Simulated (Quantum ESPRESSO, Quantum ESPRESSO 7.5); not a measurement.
**Ga2S2, 2 layers, AA' stacking: a series in the field along the normal**

Wanted: a table for Ga2S2, 2 layers, AA' stacking against the field along the normal, and what can be fitted to it.

Program: Quantum ESPRESSO 7.5. Level of theory: plane-wave DFT, PBE, GBRV ultrasoft pseudopotentials (geometry by pw.x at PBE-D3(BJ), GBRV ultrasoft). Results are calculated unless marked as measured.

## 1. The starting structure

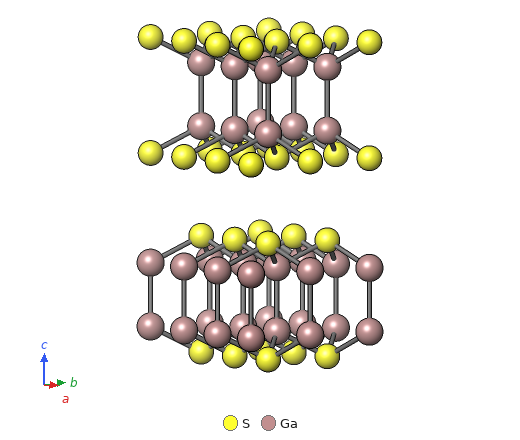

Start, viewed from the side, with the c axis up; sulfur yellow, gallium pink. 3×2×1 cells are drawn. Bonds to atoms that aren't drawn are left out. Some periodic images of atoms are drawn too.

The cell holds 8 atoms: 4 S and 4 Ga. Cell: a = 3.588 Å, b = 3.588 Å, c = 29.078 Å, α = 90.0°, β = 90.0°, γ = 120.0°. It derives from Ga2S2. Vacuum lies along c.

Set-up: Cell and atoms are relaxed without a field with a D3(BJ) correction and then held. Sawtooth field with dipole correction, 17 Å of vacuum in the starting cell, Fermi-Dirac smearing of 0.002 Ry; bands along a path at each field.

Members -0.05, 0.1, -0.1, 0.2, -0.2, 0.3 and -0.3 took the same steps and show in the table alone.

## 2. Relaxing cell and ions of the reference

What the set-up leaves free in this member is relaxed.

Input file ref.relax.in:

```
&control
  prefix = 'ref.relax'
  outdir = './out'
  pseudo_dir = './pseudo'
  nstep = 80
  forc_conv_thr = 0.0004
  calculation = 'vc-relax'
  etot_conv_thr = 1e-06
/
&system
  ibrav = 0
  nat = 8
  ntyp = 2
  ecutwfc = 50
  ecutrho = 250
  vdw_corr = 'grimme-d3'
  dftd3_version = 4
  occupations = 'smearing'
  smearing = 'fd'
  degauss = 0.004
/
&electrons
  conv_thr = 1e-09
  mixing_beta = 0.4
  electron_maxstep = 120
  mixing_mode = 'plain'
/
&ions
/
&cell
  cell_dofree = '2Dxy'
  press_conv_thr = 0.3
/
ATOMIC_SPECIES
  S   32.0600  s_pbe_v1.4.uspp.F.UPF
  Ga  69.7230  ga_pbe_v1.4.uspp.F.UPF
CELL_PARAMETERS angstrom
  3.58800000000000 0.00000000000000 0.00000000000000
  -1.79400000000000 3.10729914877857 0.00000000000000
  0.00000000000000 0.00000000000000 29.07750322076168
ATOMIC_POSITIONS crystal
  S   0.333333333300 0.666666666700 0.292322209905
  Ga  0.000000000000 0.000000000000 0.326691591540
  Ga  0.000000000000 0.000000000000 0.410605261206
  S   0.333333333300 0.666666666700 0.444974642841
  S   0.000000000000 0.000000000000 0.555025357159
  Ga  0.333333333300 0.666666666700 0.589394738794
  Ga  0.333333333300 0.666666666700 0.673308408460
  S   0.000000000000 0.000000000000 0.707677790095
K_POINTS automatic
  12 12 1 0 0 0
```

Started as:

```sh
OMP_NUM_THREADS=1 mpirun -n 4 pw.x -nk 4 -in ref.relax.in > ref.relax.out
```

Output:

```text
Program PWSCF v.7.5 starts
[citation notice left out]

     Parallel version (MPI & OpenMP), running on       4 processor cores
     Number of MPI processes:                 4
     Threads/MPI process:                     1

     MPI processes distributed on     1 nodes
[...]
Current dimensions of program PWSCF are:
     Max number of different atomic species (ntypx) = 10
     Max number of k-points (npk) =  40000
     Max angular momentum in pseudopotentials (lmaxx) =  4
     Message from routine setup:
     using ibrav=0 with symmetry is DISCOURAGED, use correct ibrav instead

     K-points division:     npool     =       4
     Subspace diagonalization in iterative solution of the eigenvalue problem:
     a serial algorithm will be used

     G-vector sticks info
     --------------------
     sticks:   dense  smooth     PW     G-vecs:    dense   smooth      PW
     Sum         793     637    187               145897   104539   16797

     Using Slab Decomposition

     bravais-lattice index     =            0
     lattice parameter (alat)  =       6.7803  a.u.
     unit-cell volume          =    2187.7073 (a.u.)^3
     number of atoms/cell      =            8
     number of atomic types    =            2
     number of electrons       =       100.00
     number of Kohn-Sham states=           60
     kinetic-energy cutoff     =      50.0000  Ry
     charge density cutoff     =     250.0000  Ry
     scf convergence threshold =      1.0E-09
     mixing beta               =       0.4000
     number of iterations used =            8  plain     mixing
     energy convergence thresh.=      1.0E-06
     force convergence thresh. =      4.0E-04
     press convergence thresh. =      3.0E-01
     Exchange-correlation=  SLA  PW   PBX  PBC
                           (   1   4   3   4   0   0   0)
     nstep                     =           80

     celldm(1)=   6.780337  celldm(2)=   0.000000  celldm(3)=   0.000000
     celldm(4)=   0.000000  celldm(5)=   0.000000  celldm(6)=   0.000000

     crystal axes: (cart. coord. in units of alat)
               a(1) = (   1.000000   0.000000   0.000000 )
               a(2) = (  -0.500000   0.866025   0.000000 )
               a(3) = (   0.000000   0.000000   8.104098 )

     reciprocal axes: (cart. coord. in units 2 pi/alat)
               b(1) = (  1.000000  0.577350 -0.000000 )
               b(2) = (  0.000000  1.154701  0.000000 )
               b(3) = (  0.000000 -0.000000  0.123394 )

     PseudoPot. # 1 for S  read from file:
     ./pseudo/s_pbe_v1.4.uspp.F.UPF
     Pseudo is Ultrasoft + core correction, Zval =  6.0
     Generated by new atomic code, or converted to UPF format
     Using radial grid of  907 points,  6 beta functions with:
                l(1) =   0
                l(2) =   0
                l(3) =   1
                l(4) =   1
                l(5) =   2
                l(6) =   2
     Q(r) pseudized with  8 coefficients,  rinner =    1.300   1.300   1.300
                                                       1.300   1.300

     PseudoPot. # 2 for Ga read from file:
     ./pseudo/ga_pbe_v1.4.uspp.F.UPF
     Pseudo is Ultrasoft + core correction, Zval = 19.0
     Generated by new atomic code, or converted to UPF format
     Using radial grid of  871 points,  6 beta functions with:
                l(1) =   0
                l(2) =   0
                l(3) =   1
                l(4) =   1
                l(5) =   2
                l(6) =   2
     Q(r) pseudized with  8 coefficients,  rinner =    1.250   1.250   1.250
                                                       1.250   1.250

     atomic species   valence    mass     pseudopotential
     S                 6.00    32.06000     S ( 1.00)
     Ga               19.00    69.72300     Ga( 1.00)

     12 Sym. Ops., with inversion, found ( 6 have fractional translation)

   Cartesian axes

     site n.     atom                  positions (alat units)
         1        S      tau(   1) = (  -0.0000000   0.5773503   2.3690078  )
         2        Ga     tau(   2) = (   0.0000000   0.0000000   2.6475406  )
         3        Ga     tau(   3) = (   0.0000000   0.0000000   3.3275852  )
         4        S      tau(   4) = (  -0.0000000   0.5773503   3.6061181  )
         5        S      tau(   5) = (   0.0000000   0.0000000   4.4979798  )
         6        Ga     tau(   6) = (  -0.0000000   0.5773503   4.7765127  )
         7        Ga     tau(   7) = (  -0.0000000   0.5773503   5.4565573  )
         8        S      tau(   8) = (   0.0000000   0.0000000   5.7350901  )

     --------------------------------------------
     DFT-D3 Dispersion Correction (3-body terms):
     --------------------------------------------
       Reference C6 values for interpolation:

         atom   Coordination number   C6
         S          0.000           268.01
         S          0.995           261.99
         S          1.990           251.62
         Ga         0.000           967.50
         Ga         0.960           843.30
         Ga         1.931           515.75
         Ga         2.923           344.63

       Values used:

         atom   Coordination number  R0_AB[au]  C6      C8
         S          3.117            3.128    251.62  12327.26
         Ga         4.392            3.740    344.63  38742.75
         Ga         4.403            3.740    344.63  38742.74
         S          3.159            3.128    251.62  12327.26
         S          3.159            3.128    251.62  12327.26
         Ga         4.403            3.740    344.63  38742.74
         Ga         4.392            3.740    344.63  38742.75
         S          3.117            3.128    251.62  12327.26

         Molecular C6 ( Ry / a.u.^6 ) =     18918.48

     number of k points=    19  Fermi-Dirac smearing, width (Ry)=  0.0040
                       cart. coord. in units 2pi/alat
        k(    1) = (   0.0000000   0.0000000   0.0000000), wk =   0.0138889
        k(    2) = (   0.0000000   0.0962250   0.0000000), wk =   0.0833333
        k(    3) = (   0.0000000   0.1924501   0.0000000), wk =   0.0833333
        k(    4) = (   0.0000000   0.2886751   0.0000000), wk =   0.0833333
        k(    5) = (   0.0000000   0.3849002   0.0000000), wk =   0.0833333
        k(    6) = (   0.0000000   0.4811252   0.0000000), wk =   0.0833333
        k(    7) = (   0.0000000  -0.5773503   0.0000000), wk =   0.0416667
        k(    8) = (   0.0833333   0.1443376   0.0000000), wk =   0.0833333
        k(    9) = (   0.0833333   0.2405626   0.0000000), wk =   0.1666667
[...]
density =      2.06285 g/cm^3

CELL_PARAMETERS (angstrom)
   3.607564207  -0.000000000   0.000000000
  -1.803782103   3.124242249   0.000000000
   0.000000000   0.000000000  29.077503221

ATOMIC_POSITIONS (crystal)
S                0.3333333333        0.6666666667        0.2909522344
Ga               0.0000000000        0.0000000000        0.3275198297
Ga              -0.0000000000       -0.0000000000        0.4098397606
S                0.3333333333        0.6666666667        0.4462976736
S               -0.0000000000       -0.0000000000        0.5537023264
Ga               0.3333333333        0.6666666667        0.5901602394
Ga               0.3333333333        0.6666666667        0.6724801703
S               -0.0000000000       -0.0000000000        0.7090477656

[...]
NEW-OLD atomic charge density approx. for the potential
     New effective cutoffs (rho, wfc):  249.94   49.98

     negative rho (up, down):  1.511E-04 0.000E+00

     total cpu time spent up to now is      299.0 secs

     per-process dynamical memory:   241.2 Mb

     Self-consistent Calculation

     iteration #  1     ecut=    50.00 Ry     beta= 0.40
     Davidson diagonalization with overlap
     ethr =  1.00E-06,  avg # of iterations =  8.9

     negative rho (up, down):  1.267E-04 0.000E+00

     total cpu time spent up to now is      323.5 secs

     total energy              =   -1758.28096688 Ry
     estimated scf accuracy    <       0.00015282 Ry

[...]
iteration #  9     ecut=    50.00 Ry     beta= 0.40
[...]
negative rho (up, down):  9.570E-05 0.000E+00

[...]
End of self-consistent calculation

[...]
the Fermi energy is     1.7283 ev

!    total energy              =   -1758.28099042 Ry
     estimated scf accuracy    <          4.1E-10 Ry
     smearing contrib. (-TS)   =      -0.00000000 Ry
     internal energy E=F+TS    =   -1758.28099042 Ry

     The total energy is F=E-TS. E is the sum of the following terms:
     one-electron contribution =   -9125.74266754 Ry
     hartree contribution      =    4573.86127796 Ry
     xc contribution           =    -228.04484754 Ry
     ewald contribution        =    3021.78208375 Ry
     DFT-D3 Dispersion         =      -0.13683705 Ry

     convergence has been achieved in   9 iterations

     negative rho (up, down):  9.570E-05 0.000E+00

     Forces acting on atoms (cartesian axes, Ry/au):

     atom    1 type  1   force =     0.00000000    0.00000000   -0.00833351
     atom    2 type  2   force =    -0.00000000    0.00000000   -0.00905655
     atom    3 type  2   force =     0.00000000    0.00000000    0.00918899
     atom    4 type  1   force =     0.00000000   -0.00000000    0.00789066
     atom    5 type  1   force =    -0.00000000   -0.00000000   -0.00789066
     atom    6 type  2   force =    -0.00000000   -0.00000000   -0.00918899
     atom    7 type  2   force =     0.00000000    0.00000000    0.00905655
     atom    8 type  1   force =     0.00000000    0.00000000    0.00833351

     Total force =     0.024420     Total SCF correction =     0.000202

     Computing stress (Cartesian axis) and pressure

     negative rho (up, down):  9.570E-05 0.000E+00
          total   stress  (Ry/bohr**3)                   (kbar)     P=        4.48
  -0.00000202  -0.00000000   0.00000000           -0.30       -0.00        0.00
  -0.00000000  -0.00000202   0.00000000           -0.00       -0.30        0.00
   0.00000000   0.00000000   0.00009532            0.00        0.00       14.02

     Energy error            =      2.6E-03 Ry
     Gradient error          =      9.2E-03 Ry/Bohr
     Cell gradient error     =      3.0E-01 kbar

     number of scf cycles    =   3
     number of bfgs steps    =   2

     enthalpy           old  =   -1758.2784119959 Ry
     enthalpy           new  =   -1758.2809904195 Ry

     CASE: enthalpy          _new < enthalpy          _old

     new trust radius        =       0.0198687992 bohr
     new conv_thr            =       0.0000000002 Ry

     new unit-cell volume =   2214.42757 a.u.^3 (   328.14431 Ang^3 )
     density =      2.06025 g/cm^3

CELL_PARAMETERS (angstrom)
   3.609845104  -0.000000000   0.000000000
  -1.804922552   3.126217564   0.000000000
   0.000000000   0.000000000  29.077503221

ATOMIC_POSITIONS (crystal)
S                0.3333333333        0.6666666667        0.2905906450
Ga               0.0000000000        0.0000000000        0.3274232780
Ga              -0.0000000000        0.0000000000        0.4099474641
S                0.3333333333        0.6666666667        0.4466433203
S               -0.0000000000       -0.0000000000        0.5533566797
Ga               0.3333333333        0.6666666667        0.5900525359
Ga               0.3333333333        0.6666666667        0.6725767220
S               -0.0000000000       -0.0000000000        0.7094093550

[...]
NEW-OLD atomic charge density approx. for the potential
     New effective cutoffs (rho, wfc):  249.93   49.98

     negative rho (up, down):  1.004E-04 0.000E+00

     total cpu time spent up to now is      412.8 secs

     per-process dynamical memory:   241.2 Mb

[...]
!    total energy              =   -1758.28169642 Ry
[...]
Total force =     0.022440     Total SCF correction =     0.000035
[...]
number of bfgs steps    =   3
[...]
new trust radius        =       0.0218556791 bohr
[...]
!    total energy              =   -1758.28380806 Ry
[...]
Total force =     0.002305     Total SCF correction =     0.000046
[...]
number of bfgs steps    =  20
[...]
new trust radius        =       0.0086237156 bohr
[...]
Self-consistent Calculation

     iteration #  1     ecut=    50.00 Ry     beta= 0.40
     Davidson diagonalization with overlap
     ethr =  1.00E-06,  avg # of iterations =  7.0

     negative rho (up, down):  1.001E-04 0.000E+00

     total cpu time spent up to now is     2549.5 secs

     total energy              =   -1758.28347248 Ry
     estimated scf accuracy    <       0.00068610 Ry

[...]
iteration # 11     ecut=    50.00 Ry     beta= 0.40
[...]
negative rho (up, down):  1.022E-04 0.000E+00

[...]
End of self-consistent calculation

          k = 0.0000 0.0000 0.0000 ( 13161 PWs)   bands (ev):

   -93.2090 -93.2090 -93.2089 -93.2089 -93.1922 -93.1922 -93.1922 -93.1922
   -93.1674 -93.1674 -93.1449 -93.1448 -13.8210 -13.8191 -13.6794 -13.6794
   -13.6793 -13.6793 -13.6181 -13.6181 -13.6181 -13.6181 -13.5950 -13.5950
   -13.5950 -13.5950 -13.5521 -13.5413 -13.4457 -13.4457 -13.4457 -13.4457
   -13.0287 -12.9299 -12.6875 -12.6053  -5.7584  -5.5444  -3.2096  -2.6634
    -0.4851  -0.4851  -0.4174  -0.4174  -0.3515  -0.3515  -0.3201  -0.3201
    -0.0287   0.6508   2.8840   3.2452   4.0015   4.1001   5.7475   5.7475
     5.8009   5.8009   6.1186   6.2239

          k =-0.0000 0.0962 0.0000 ( 13109 PWs)   bands (ev):

   -93.2089 -93.2089 -93.2089 -93.2089 -93.1922 -93.1922 -93.1922 -93.1922
   -93.1674 -93.1674 -93.1449 -93.1448 -13.8265 -13.8238 -13.7045 -13.7014
   -13.6772 -13.6771 -13.6707 -13.6669 -13.6140 -13.6139 -13.5980 -13.5979
   -13.5927 -13.5926 -13.5166 -13.5121 -13.4463 -13.4462 -13.4362 -13.4361
   -12.9281 -12.8317 -12.6058 -12.5247  -5.7000  -5.4975  -3.1794  -2.6927
    -0.9871  -0.9306  -0.8368  -0.8068  -0.5999  -0.5275  -0.4536  -0.4168
     0.1131   0.6797   3.3017   3.5889   4.3820   4.4784   5.4138   5.4929
     5.8854   5.9313   6.2108   6.3189

          k =-0.0000 0.1923 0.0000 ( 13105 PWs)   bands (ev):

   -93.2089 -93.2089 -93.2089 -93.2089 -93.1922 -93.1922 -93.1922 -93.1922
   -93.1674 -93.1674 -93.1449 -93.1448 -13.8508 -13.8455 -13.7488 -13.7405
   -13.7325 -13.7324 -13.6726 -13.6725 -13.6038 -1
[key lines of the parts left out:]
total energy              =   -1758.28381183 Ry
the Fermi energy is     1.7490 ev
convergence has been achieved in  10 iterations
```

The job ended after 52 min (4 MPI ranks of Arm Neoverse V1, shared host; peak memory 1.4 GiB).

Step by step (22 of 25):

```
step  energy less that of the first step (eV)  largest force (eV/Å)  volume (Å³)
   1                                   0.0000                0.8483       324.18
   2                                  -0.0853                0.5287       325.97
   3                                  -0.1204                0.2363       327.73
   4                                  -0.1300                0.2591       328.14
   6                                  -0.1501                0.0924       328.19
   7                                  -0.1527                0.0214       327.67
   8                                  -0.1536                0.0514       327.11
   9                                  -0.1544                0.0613       326.50
  10                                  -0.1553                0.0560       325.58
  11                                  -0.1557                0.0307       324.76
  12                                  -0.1558                0.0161       324.67
  14                                  -0.1560                0.0384       324.74
  15                                  -0.1561                0.0486       324.78
  16                                  -0.1563                0.0579       324.81
  17                                  -0.1566                0.0658       324.85
  18                                  -0.1571                0.0712       324.87
  19                                  -0.1576                0.0713       324.85
  20                                  -0.1583                0.0606       324.78
  22                                  -0.1588                0.0163       324.55
  23                                  -0.1588                0.0041       324.49
  24                                  -0.1588                0.0010       324.47
  25                                  -0.1590                0.0008       324.47
```

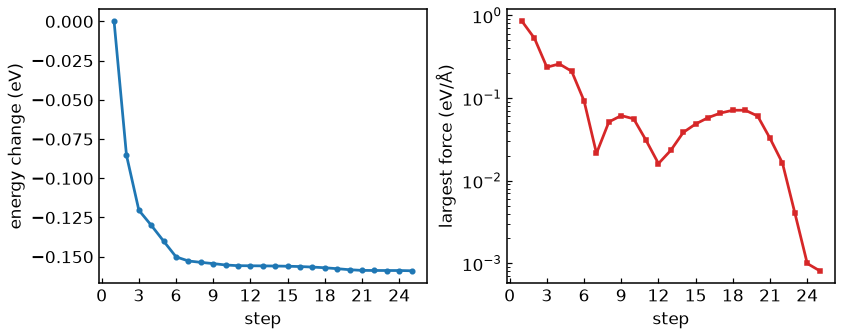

Energy and largest force along the relaxation.

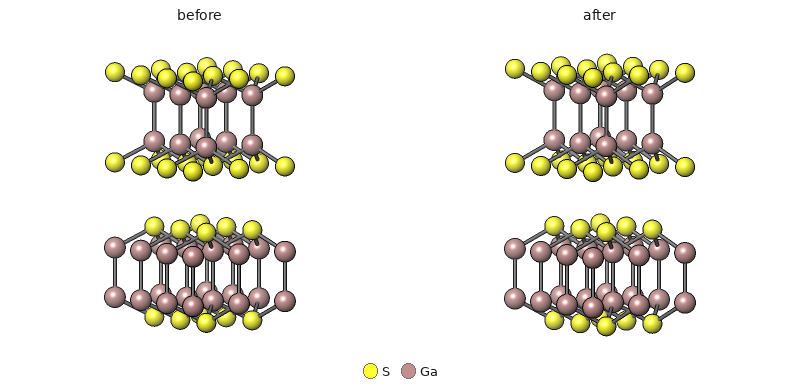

Before and after, at one scale. Bonds to atoms that aren't drawn are left out.

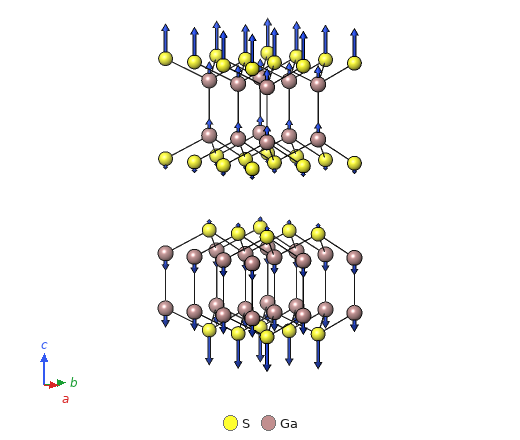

Displacements in the relaxation, exaggerated, measured against the changing cell; the longest in the cell stands for 0.17 Å. Bonds to atoms that aren't drawn are left out. 3×2×1 cells are drawn. Some periodic images of atoms are drawn too.

```
cell as run  before  after  change
      a (Å)   3.588  3.590  +0.0 %
      b (Å)   3.588  3.590  +0.0 %
```

The atoms that moved most (Å, along periodic axes as changes of fractional coordinates times the final cell, across vacuum about the mean position):

```
atom     dx     dy      dz  length
  S8  0.000  0.000   0.169   0.169
  S1  0.000  0.000  -0.169   0.169
 Ga2  0.000  0.000  -0.074   0.074
 Ga7  0.000  0.000   0.074   0.074
 Ga3  0.000  0.000  -0.063   0.063
 Ga6  0.000  0.000   0.063   0.063
  S4  0.000  0.000   0.029   0.029
  S5  0.000  0.000  -0.029   0.029
```

 The last row is no step: it is a fresh SCF in the final cell with a new plane-wave basis, -0 meV from the row before.

This step gave:

| Property | Result |
| --- | --- |
| free energy | -23922.6702 eV |
| Fermi energy | 1.757 eV |

(Continued in part 2 of 4.)

[Logs are printed without paths, hosts, clocks, repeated set-up lines and the standing remarks that a program may print on its own settings, such as how far it seeks lower states.]

[Hosts, paths, dates, database ids (printed as entryN), source tags and the programs' standing remarks are cut or masked in the printed files.]

[Maps of the electrostatic potential energy from the unnamed code leave out the sawtooth potential of an applied field or a dipole correction, so their vacuum need not be flat; planar profiles and work functions include it.]
